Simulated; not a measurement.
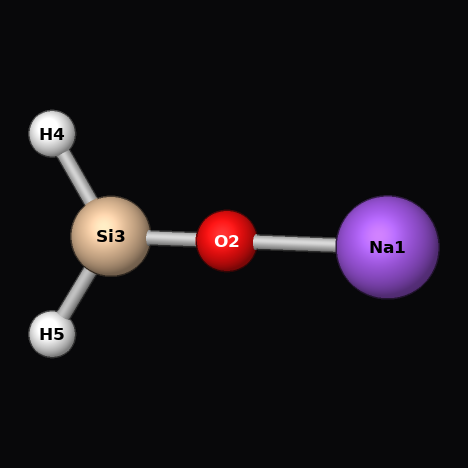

The questions are on Mulliken charges. State: charge +1, singlet. Computed geometry: PBE0-D4/def2-TZVP optimisation. No frequency run is at hand to confirm it as a minimum. Level of theory: RKS PBE0-D4/def2-TZVP.

**Which atom carries the highest charge (most positive or least negative)?**

Na1 (0.93 e).

**And the lowest?**

O2 (−0.64 e).

List the Mulliken charges.

```json
{"atom": "Na1", "value (e)": "0.93"}
{"atom": "O2", "value (e)": "−0.64"}
{"atom": "Si3", "value (e)": "0.56"}
{"atom": "H4", "value (e)": "0.08"}
{"atom": "H5", "value (e)": "0.08"}
```

Mulliken values depend strongly on the basis set and can even reverse the polarity of a bond.

Run time: the PBE0-D4/def2-TZVP relaxation behind this (5 atoms in its input) took 19 s on 2 threads of Arm Neoverse N1. The host was shared with other jobs. The program was a development build.
